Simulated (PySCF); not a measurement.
# CH₇O₂Si₃ (doublet): what the fields show

```xyz
13

O    -0.5547    2.2596   -1.2393
C     0.0596    1.9300   -0.2459
Si   -0.3060    0.3522    0.7716
Si   -2.0018   -0.8982   -0.1518
O     1.0975   -0.5056    0.6678
Si    2.4809   -1.0696    0.0672
H     0.9534    2.5269    0.0487
H    -0.2931    0.7546    2.1852
H    -3.0467   -1.1711    0.8438
H    -1.5419   -2.2110   -0.6300
H    -2.6455   -0.2360   -1.2862
H     3.5270   -0.0703    0.1939
H     2.2670   -1.6611   -1.2426
```

Geometry: GFN2-xTB.

Level of theory: UKS B3LYP, pcH-1 on C H O Si, non-relativistic, mean-field spin-orbit, GIAO in PySCF 2.14.0, density-fitted response routines.

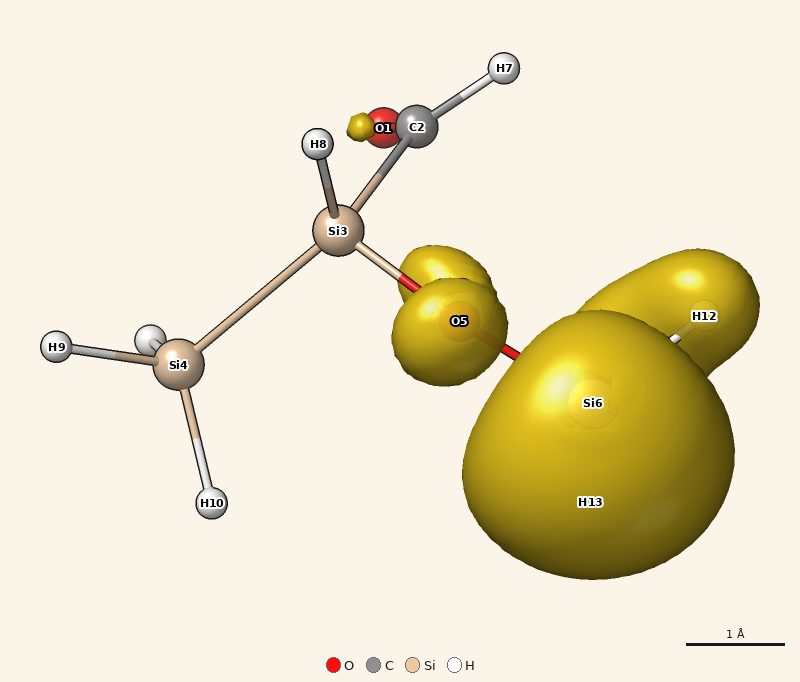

Figure 1. Isosurface of the spin density at +0.015 e/Å³ (yellow), seen at a tilt.

Describe the spin distribution.

The unpaired spin (1 electron) lies mostly on Si6 (about 0.8) and O5 (about 0.1), in electrons by Hirshfeld's partition.

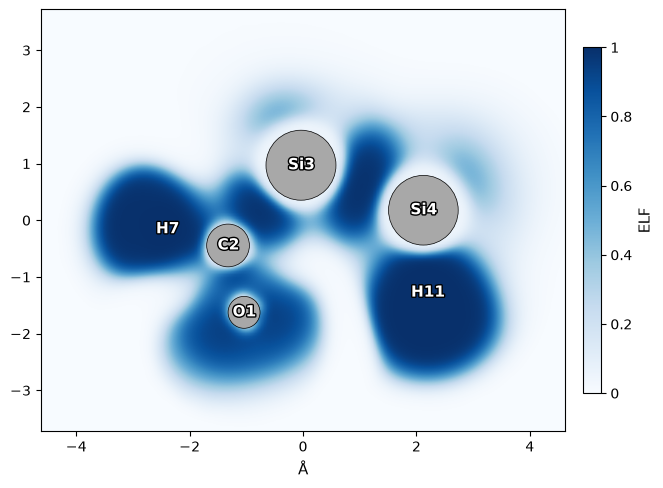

Figure 2. ELF on the plane of atoms C2, Si3 and Si4. Grey discs cover the atomic cores.

Interpret the plot.

- The plane passes through O, C, Si and H nuclei.
- C–O (1.21 Å): the ELF peaks at about 0.85 between the atoms; a multiple bond.
- C–Si (1.91 Å): the ELF peaks at about 1 between the atoms, as expected for a covalent bond.
- Si–Si (2.30 Å): the ELF peaks at about 1 between the atoms, as expected for a shared electron pair.
- C–H (1.11 Å): the ELF climbs to about 1 towards the hydrogen, as it does in any bond to H: an ordinary covalent bond to hydrogen.
- Si–H (1.46 Å): the ELF climbs to about 1 towards the hydrogen.
- The ELF also peaks beside O1, away from the bonds: non-bonding electrons, paired or unpaired.

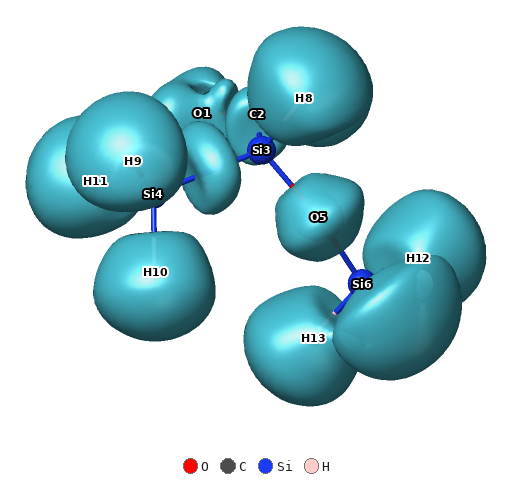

Figure 3. Isosurface of the ELF at 0.75 (cyan), seen at an oblique angle. Core shells and regions of very low density are left out.

Where are the electrons localised?

The surface consists of one region between bonded C–Si atoms (shared pairs), one region between bonded Si–Si atoms (shared pairs), five regions around hydrogen nuclei, one region on O in which the atom's valence shell and bonds are merged, one region wrapped around O (its lone pairs, merged into a ring or cap) and one joined region spread over several atoms (H, Si), in which their bonds and any lone pairs are merged.


 Si–O (1.61 Å): the ELF peaks at about 0.85 between the atoms (a short, strongly polar bond).

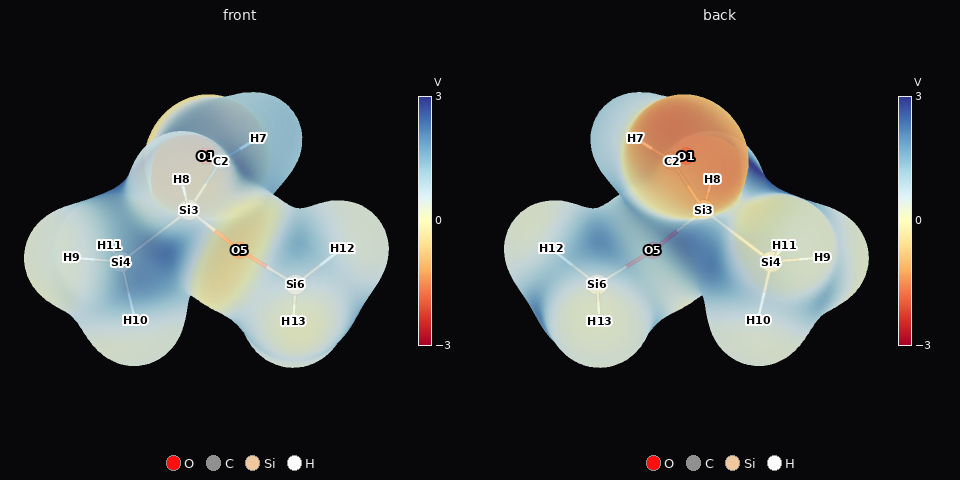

Figure 4. The molecular electrostatic potential painted on the density surface at 0.004 e/bohr³, seen from the front and from behind; the colour scale runs from red (negative) to blue (positive).

Describe the electrostatic potential map.

The most negative region (about −1.6 V, or −37 kcal/mol for a unit charge) lies over O1, the most positive (about +2.8 V, or +65 kcal/mol for a unit charge) over Si3. O1 is a likely acceptor of a hydrogen bond.

Cost: the PySCF run behind this (13 atoms in its input) took 57 s of wall time on one thread of AMD EPYC 7B13, with a peak memory of 0.94 GiB. The host was shared, so the time is rough.
